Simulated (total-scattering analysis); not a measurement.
# Liquid B₂O₃: G(r) peak by peak

Liquid B₂O₃ at 2620 K, in a periodic box of 70 atoms; ab initio molecular dynamics, DFT, PBE, plane waves, PAW, Nose-Hoover chain, no spin, fixed volume, run in the unnamed code. The density is 1.55 g/cm³, the mean pressure −1.4 GPa. All curves are averages over 0.7 ps. That is long enough for bond lengths and angles, too short for slow changes of the network. It starts from the last frame of a classical run.

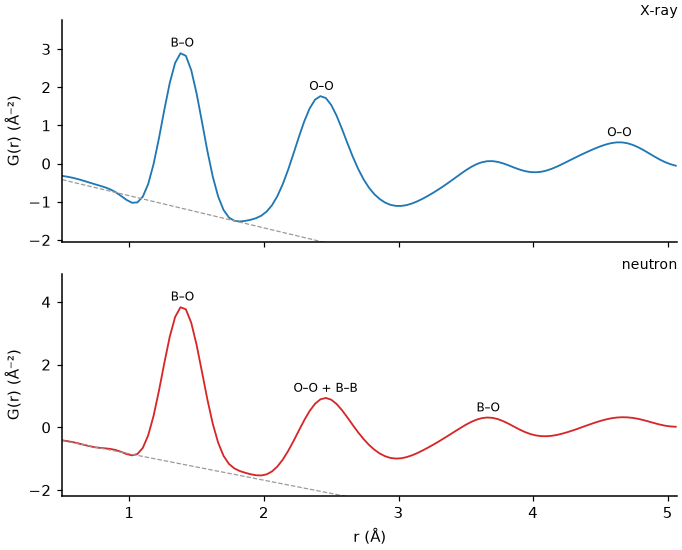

In the X-ray curve the peak at 1.39 Å comes mainly from B–O pairs, that at 2.43 Å from O–O pairs and that at 4.64 Å from O–O pairs. In the neutron curve the peak at 1.39 Å comes mainly from B–O pairs, that at 2.46 Å from O–O and B–B pairs together and that at 3.67 Å from B–O pairs. X-rays bring out O–O (50 % of their weight at Q = 0, 32 % for neutrons), neutrons B–B (19 % against 9 %). For neutrons the sample is taken to hold ¹¹B alone, not the natural mixture. The dashed line is −4πρ₀r, with 0.0670 atoms per Å³; G(r) runs along it at small r, where there are no pairs. The curves include the broadening of a measurement up to Q = 20 Å⁻¹ with a Lorch window.

Values given without a source come from calculations.

Cost of the run (unnamed code, dynamics of 883 steps, PBE, B2O3, 70 atoms, k-mesh 1×1×1, cutoff 420 eV): 60 min of wall time on 4 threads of Arm Neoverse V2, shared host.
